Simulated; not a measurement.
Consider HfO2 (model cell, started as fluorite), space group I4_1/acd.

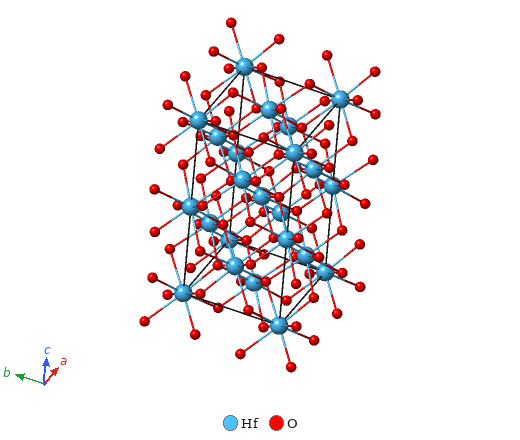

The structure (hafnium blue, oxygen red). Some periodic images of atoms are drawn too.

It takes space group I4_1/acd (No. 142, tetragonal). Conventional cell: a = 5.113 Å, b = 5.113 Å, c = 10.224 Å, α = 90.00°, β = 90.00°, γ = 90.00°. Hf has 8 O at 2.13 to 2.30 Å nearest. Nearest to O lie 4 Hf at 2.13 to 2.30 Å. Farther neighbours and most contacts between anions are not listed.

```cif
data_structure
_symmetry_space_group_name_H-M 'P 1'
_symmetry_Int_Tables_number 1
_cell_length_a 6.2613
_cell_length_b 6.2613
_cell_length_c 6.2613
_cell_angle_alpha 131.802
_cell_angle_beta 131.802
_cell_angle_gamma 70.542
_cell_volume 133.64
loop_
_atom_site_label
_atom_site_type_symbol
_atom_site_fract_x
_atom_site_fract_y
_atom_site_fract_z
_atom_site_occupancy
Hf1 Hf 0.75000 0.25000 0.50000 1
Hf2 Hf 0.25000 0.75000 0.50000 1
Hf3 Hf 0.50000 0.50000 0.00000 1
Hf4 Hf 0.00000 0.00000 0.00000 1
O5 O 0.84569 0.87500 0.47069 1
O6 O 0.40431 0.37500 0.52931 1
O7 O 0.62500 0.15431 0.02931 1
O8 O 0.12500 0.59569 0.97069 1
O9 O 0.12500 0.09569 0.47069 1
O10 O 0.62500 0.65431 0.52931 1
O11 O 0.90431 0.37500 0.02931 1
O12 O 0.34569 0.87500 0.97069 1
```

Computed with an electronic-structure code: DFT PBE, scalar-relativistic, plane waves, PAW; PAW set soft_1. Settings: cutoff 420 eV, 6×6×6 k-mesh, fixed occupations, PAW set soft 1. Spin-orbit coupling is left out, which can matter for the heavy elements here. The starting cell was built on a prototype and not taken from a measurement, so the phase need not exist.

Transverse modes; imaginary modes are left out.

Predict the infrared spectrum.

12 atoms give 33 optical modes at Γ; symmetry groups them and decides which can show, and 5 distinct lines are stronger than 1 % of the strongest. The crystal has an inversion centre, so only odd (u) modes absorb infrared light. The strongest infrared line lies at 222 cm⁻¹ (Eu), followed by 332 (A2u) and 74 (A2u).

Infrared lines, with heights relative to the strongest:

```
position (cm⁻¹)  label  relative intensity
             74    A2u                  23
             92    B2g                 0.0
             95     Eg                 0.0
            105    A1u                 0.0
            136    A1g                 0.0
            142    B2u                 0.0
            155     Eu                 2.2
            172    B1g                 0.0
            174     Eg                 0.0
            222     Eu                 100
            290     Eu                 0.3
            301    B1g                 0.0
            332    A2u                  37
            428     Eg                 0.0
            461     Eu                  10
            530    B2g                 0.0
            555     Eg                 0.0
            571     Eg                 0.0
            580    A1u                 0.0
            608    B2g                 0.0
            639    B1u                 0.0
            656    A2g                 0.0
            680    B2u                 0.0
```

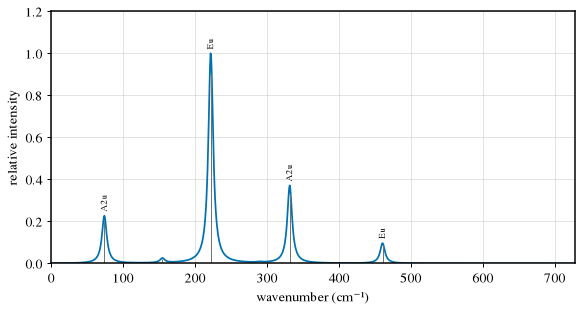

The infrared spectrum, broadened with Lorentzians of width 8 cm⁻¹; bars mark the lines.

Measured cost: 14 min on 4 threads of Arm Neoverse V1, shared host (DFPT phonons, PBE, HfO2, 12 atoms, k-mesh 6×6×6, cutoff 420 eV).

[Logs are printed without paths, hosts, clocks, repeated set-up lines and the standing remarks that a program may print on its own settings, such as how far it seeks lower states.]

[Hosts, paths, dates, database ids (printed as entryN), source tags and the programs' standing remarks are cut or masked in the printed files.]
